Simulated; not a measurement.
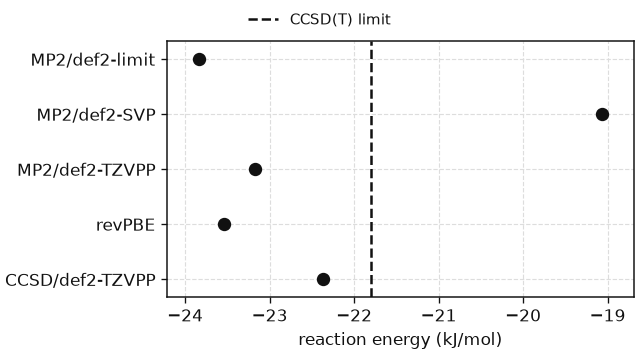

Electronic reaction energy of AlBGeH₆ ([AlH2][BH][GeH3]) + GeH₃F ([F][GeH3]) → Ge₂H₅F ([F][GeH2][GeH3]) + AlBH₄ ([BH2][AlH2]) (SMILES in brackets) at several levels (functionals in def2-TZVPP unless a basis is named), isolated molecules at PBE0-D4 triple-zeta geometries, minima by their frequencies, no zero-point or thermal terms. The line is frozen-core CCSD(T) at the basis limit (MP2 extrapolated from triple and quadruple zeta, plus CCSD(T) less MP2 in a smaller set). The distance of MP2/def2-SVP, MP2/def2-TZVPP and CCSD/def2-TZVPP to the limit includes basis error.

Which level comes closest to the line (CCSD(T) limit), and which misses most?

Answer. Closest CCSD/def2-TZVPP (−22.4 kJ/mol), against −21.8 kJ/mol; farthest MP2/def2-SVP (−19.1 kJ/mol).

What do zero-point energy and temperature add?

Answer. Zero-point change 0.7 kJ/mol; at 298.15 K and 1 bar the CCSD(T) limit plus thermal terms gives an enthalpy of reaction of −20.5 and a free energy of −19.6 kJ/mol (harmonic PBE0-D4 modes, ideal gas).

Caveats: no scalar relativity up to krypton; outer-core shells are correlated without core-valence functions, which makes the correlated values less sure.
